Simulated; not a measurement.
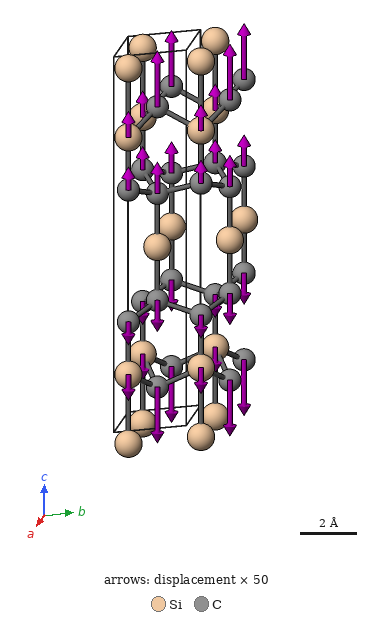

A relaxation of solid Si2C3 (a generated structure, set up in P-6m2) (coarse preliminary run). The starting structure is drawn; purple arrows show the displacements (the part carried along by the change of the cell is left out), 50 times their true length.

The picture is a ball-and-stick view of the cell of the calculation, repeated 2 × 2 × 1 with one cell outlined, seen slightly off an axis.

Theory: DFT PBE, scalar-relativistic, plane waves, PAW.

Input file:
```yaml
crystal:
  lattice:
    - [2.7663867881, 0.0, 0.0]
    - [-1.383193394, 2.3957612352, 0.0]
    - [0.0, 0.0, 14.0373298574]
  atoms:
    - { symbol: Si, position: [0.6666666667, 0.3333333333, 0.815908297] }
    - { symbol: Si, position: [0.6666666667, 0.3333333333, 0.0] }
    - { symbol: Si, position: [0.6666666667, 0.3333333333, 0.184091703] }
    - { symbol: Si, position: [0.3333333333, 0.6666666667, 0.5] }
    - { symbol: C, position: [0.6666666667, 0.3333333333, 0.3242411265] }
    - { symbol: C, position: [0.6666666667, 0.3333333333, 0.6757588735] }
    - { symbol: C, position: [0.3333333333, 0.6666666667, 0.642617779] }
    - { symbol: C, position: [0.3333333333, 0.6666666667, 0.8733638109] }
    - { symbol: C, position: [0.3333333333, 0.6666666667, 0.1266361891] }
    - { symbol: C, position: [0.3333333333, 0.6666666667, 0.357382221] }
basis:
  ecutwfc: 420
kpoints:
  mp_grid: { grid: [6, 6, 2] }
hamiltonian:
  xc: pbe
scf:
  occupations: { method: gaussian, width: 0.1 }
  lower_state_search: "off"
output:
  forces: true
  stress: true
  eigenvalues: true
relax:
  adjacent_minimum: "off"
  f_tol: 0.04
  max_steps: 70
  cell: { stress_tol: 0.4 }
```

Launched with:
```bash
dft run input.yaml --threads 1 --pin off --max-ram 2560MiB --backend cpu --events-out ev --progress --plain --runs-dir out
```

### Atoms of which element are displaced furthest, and by how much?

Carbon: up to 0.042 Å, against 0.020 Å for silicon.

### Describe the change and its energy.

The largest moves relative to the cell, 0.042 Å, are those of C8 and C9. C9 goes along −c. By element the largest moves are C 0.042 Å, Si 0.020 Å. Cell: a = b unchanged at 2.766 Å, c 14.037 → 13.959 Å (−0.6 %). Volume −0.6 %. Some distances before and after: Si1–Si2 2.584 → 2.550 Å, Si4–C10 2.002 → 2.015 Å, Si1–C6 1.967 → 1.959 Å, Si1–C8 1.789 → 1.797 Å. The space group stays P-6m2 (No. 187). The energy falls by 1.3 meV per atom in 5 accepted moves (6 points after the start). The largest force component goes from 0.28 to 0.0066 eV/Å. The pressure goes from 0.06 to −0.04 GPa. At 1 point the geometry stayed and the basis and grid were re-selected for the new cell (energy shift of 0.1 meV per atom at most each time). Cost: 39 s on 1 thread of Intel(R) Xeon(R) Processor @ 2.70GHz, with other jobs on the host, peak memory 0.35 GiB.

Limits of the set-up: the k-point mesh may be coarse for a cell with partly filled bands.
